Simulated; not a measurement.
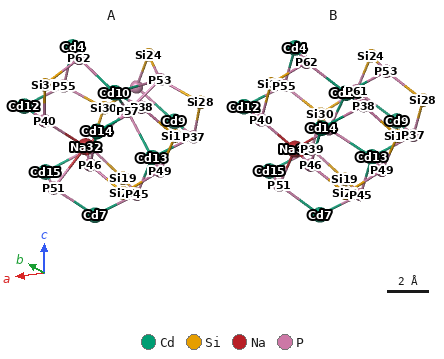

Two geometries of a defect cell of composition Cd$_{16}$Si$_{15}$NaP$_{32}$ (cell charge −1), drawn at one scale. One is the start of a relaxation, the other its converged end. A ball-and-stick model of the atoms within 5.0 Å of the atom that moves most (axes of the cell of the calculation (origin shifted)), seen from a free direction.

Method: DFT, PBEsol, PAW, plane waves. Set-up: plane-wave cutoff 420 eV; k-point mesh 1 × 1 × 1; mesh shifted by (0.25, 0.25, 0.25); no spin polarisation; atoms relaxed in a fixed cell; force threshold 0.03 eV/Å; at most 80 steps.

Question: Which one is relaxed?

Answer: Structure A is the relaxed one. The atoms of the start lie slightly off their symmetric places, so part of the fall in energy undoes that. After 11 geometry steps the energy has fallen by 2.986 eV per cell of the calculation. Largest force component: 2.2 eV/Å at the start, 0.025 eV/Å at the end. The atom that moves furthest is P57 (1.36 Å along [−2 −1 2]). By element the largest moves are P 1.36 Å, Na 1.03 Å, Cd 0.70 Å, Si 0.43 Å. The lattice vectors keep their values. Among the contacts that change: P53–P57 4.060 → 2.262 Å, Na32–P39 4.556 → 3.423 Å, Cd10–P53 2.576 → 3.099 Å, Na32–P57 2.240 → 2.762 Å. Among the angles between lasting bonds that change: P51–Na32–P57 109.9° → 158.5°, Si30–P57–Na32 116.8° → 78.7°, Cd13–P57–Na32 114.4° → 77.8°. The run took 19 s on 1 × NVIDIA GB300 Max-Q with 8 threads of Arm Neoverse-V2, peak memory 2 GiB.

Limits of the set-up: the cell is charged, on a uniform background, and energies carry no finite-size correction.
